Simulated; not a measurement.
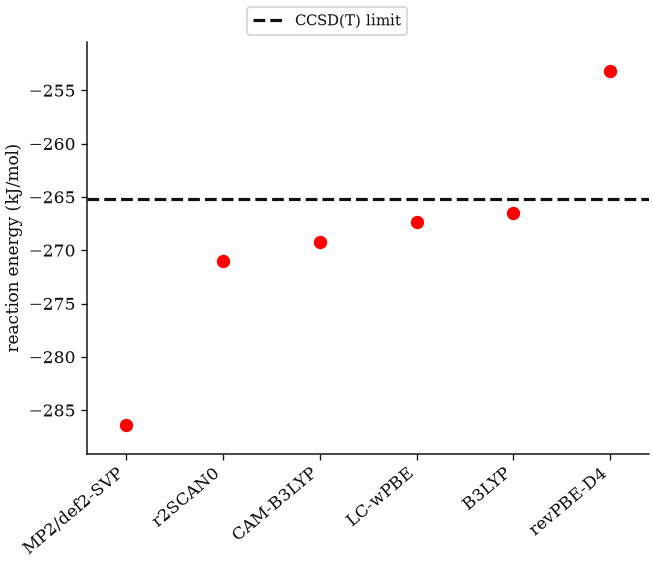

Electronic reaction energy of C₂H₆FY ([CH3][Y]([CH3])[F]) + HCl (Cl) → CH₃ClFY ([CH3][Y]([F])[Cl]) + CH₄ (C) (SMILES in brackets) at several levels (functionals in def2-TZVPP unless a basis is named), isolated molecules at PBE0-D4 triple-zeta geometries, minima by their frequencies, no zero-point or thermal terms. The line is frozen-core CCSD(T) at the basis limit (MP2 extrapolated from triple and quadruple zeta, plus CCSD(T) less MP2 in a smaller set). No dispersion term is added to r2SCAN0, CAM-B3LYP, LC-wPBE and B3LYP. The distance of MP2/def2-SVP to the limit includes basis error. Core potentials past Kr.

What do zero-point energy and temperature add?

Zero-point change 15.1 kJ/mol; at 298.15 K and 1 bar the CCSD(T) limit plus thermal terms gives an enthalpy of reaction of −252.1 and a free energy of −247.5 kJ/mol (harmonic PBE0-D4 modes, ideal gas).

Give the values.

```tsv
level	kJ/mol	less CCSD(T) limit
MP2/def2-SVP	−286.4	−21.2
r2SCAN0	−271.1	−5.9
CAM-B3LYP	−269.2	−4.0
LC-wPBE	−267.4	−2.2
B3LYP	−266.5	−1.3
revPBE-D4	−253.2	12.0
CCSD(T) limit	−265.2	0.0
```

Caveats: outer-core shells are correlated without core-valence functions, which makes the correlated values less sure.
